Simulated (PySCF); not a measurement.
C₇H₁₃NOSi

Input file:

```
{"job": {"kind": "nmr", "xc": "PBE0", "basis": "pcSseg-1"}, "charge": 0, "multiplicity": 1}
C     -3.126509    -1.615752     0.793376
N     -1.809448    -1.071574     0.699810
C     -1.631548     0.094278     0.260254
C     -0.297475     0.693253     0.144073
Si    -0.076269     2.154815    -1.054461
C      0.549162     0.699028     1.377415
C      0.868455    -0.281210     0.281029
C      2.014649     0.008811    -0.579633
C      2.999774    -1.107005    -0.789648
O      2.145996     1.099820    -1.103289
H     -3.310336    -1.894345     1.832374
H     -3.911132    -0.923514     0.456408
H     -3.164791    -2.526825     0.193568
H     -2.464961     0.733282    -0.068917
H      0.145481     1.712633    -2.425713
H     -1.433415     2.748322    -1.059223
H      0.791312     3.182224    -0.497912
H      1.232082     1.523552     1.521537
H      0.138228     0.284181     2.286854
H      0.638517    -1.318957     0.479122
H      3.819169    -0.777129    -1.422688
H      2.493003    -1.948703    -1.257787
H      3.385302    -1.442202     0.171170
```

Command:

```sh
OMP_NUM_THREADS=1 python probes_run.py task.json out
```

Geometry: GFN2-xTB.

The calculation used PBE0/pcSseg-1, SCF density, gas phase, non-relativistic in PySCF.

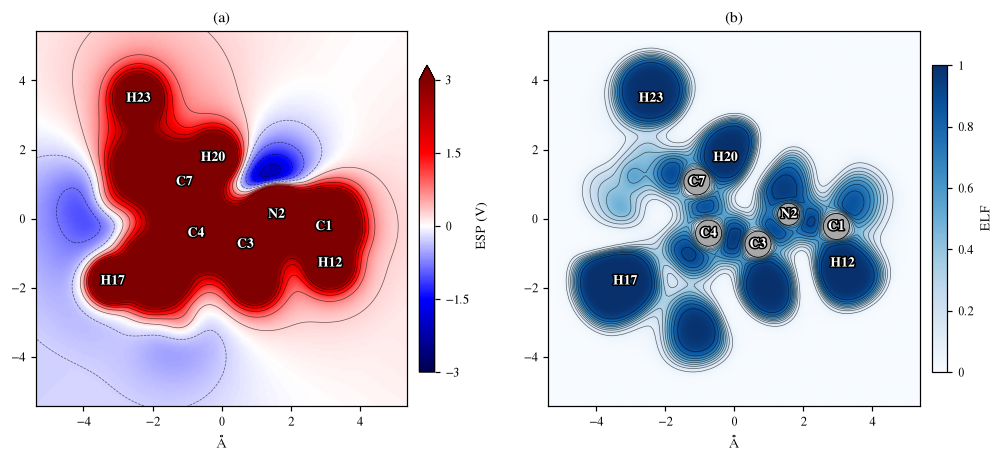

Figure 1. (a) electrostatic potential; (b) electron localisation function on the plane of atoms C4, C7 and H20. Grey discs cover the atomic cores in the ELF map.

What do the fields say about this system?

Answer. Atoms in the plane: C, N and H. C–N (1.26 Å): the ELF peaks at about 0.90 between the atoms; a short, multiple covalent bond. C–C (1.47 Å): the ELF peaks at about 0.95 between the atoms; localised, covalent bonding. C–H (1.10 Å): the ELF climbs to about 1 towards the hydrogen, as it does in any bond to H (a covalent bond by its length). C–N (1.43 Å): the ELF peaks at about 0.95 between the atoms, as expected for a shared electron pair. C–C (1.53 Å): the ELF peaks at about 0.85 between the atoms, as expected for localised, covalent bonding. The ELF also peaks beside N2, away from the bonds: lone-pair regions. In this plane, outside the dense part of the molecule, the potential is most negative (−2.1 V) near N2.

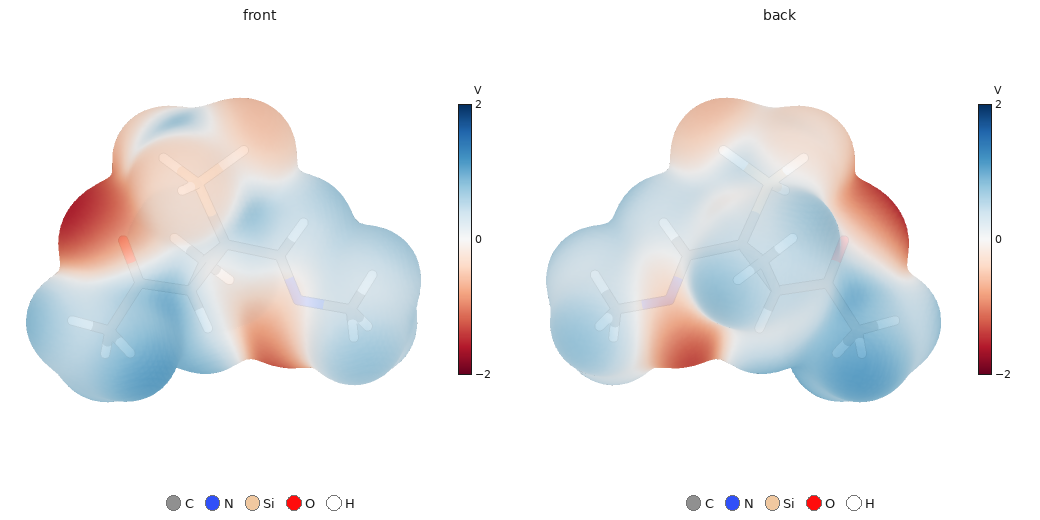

Figure 2. The electrostatic potential painted on the density surface at 0.002 e/bohr³, seen from the front and from behind; the colour scale runs from red (negative) to blue (positive).

Which sites attract a positive test charge, and which a negative one?

Answer. A positive charge is drawn to the negative regions and a negative charge to the positive ones. The most negative region (about −1.5 V) lies over O10, the most positive (about +1.1 V) over H22 and H23. O10 is a likely acceptor of a hydrogen bond.

Timing: the PBE0/pcSseg-1 NMR shielding run behind this (23 atoms in its input) needed 3.2 min of wall time on one thread of Intel Xeon at 2.5 GHz, with a peak memory of 1.1 GiB. The host was shared with other jobs.
